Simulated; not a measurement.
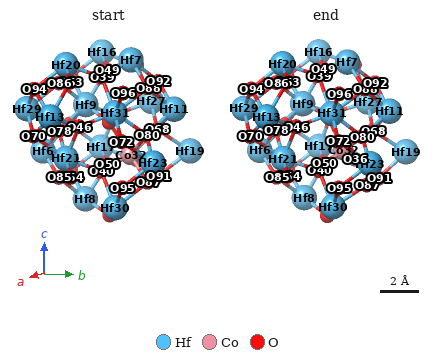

The structure of a defect cell of composition Hf31CoO64 (cell charge −2) before (left) and after (right) a relaxation, at one scale.

Style: ball-and-stick. Shown: the atoms within 5.0 Å of the atom that moves most (axes of the cell of the calculation (origin shifted)), slightly off an axis.

Computed with DFT, PBEsol, PAW, plane waves. Settings: plane-wave cutoff 420 eV; k-point mesh 1 × 1 × 1; mesh shifted by (0.25, 0.25, 0.25); collinear spin; atoms relaxed in a fixed cell; force threshold 0.03 eV/Å; at most 80 steps.

> What changed between the two?

Over 7 geometry steps the energy falls by 2.576 eV per cell of the calculation. Largest force component: 2.7 eV/Å at the start, 0.011 eV/Å at the end. The atom that moves furthest is an O atom (0.40 Å roughly along +c). Largest moves by element: O 0.40 Å, Co 0.35 Å, Hf 0.14 Å. The cell doesn't change. Near-neighbour distances that change, for instance: Co–O 2.221 → 2.793 Å, Co–O 2.157 → 2.644 Å, Co–O 2.257 → 2.035 Å, Hf–O 2.236 → 2.073 Å. Bond angles that change, for instance: O–Co–O 81.2° → 98.6°, O–Co–O 161.7° → 178.8°, Hf–O–Hf 127.2° → 139.6°. The run may lie on a higher electronic state than the lowest, so the end point isn't shown to be the ground-state structure.

Limits of the set-up: the cell is charged, on a uniform background, and energies carry no finite-size correction.

Time and hardware: the PBEsol relaxation behind this (96 atoms in its input) took 38 s on one NVIDIA GB200 GPU, with 8 threads of Arm Neoverse V2. The command was `dft run in.yaml --threads 8 --pin off --max-ram 118750MiB --runs-dir r --events-out ev --progress --plain --backend cuda --devices 0, --max-vram 170GiB`. The host was shared, and the program was a development build.
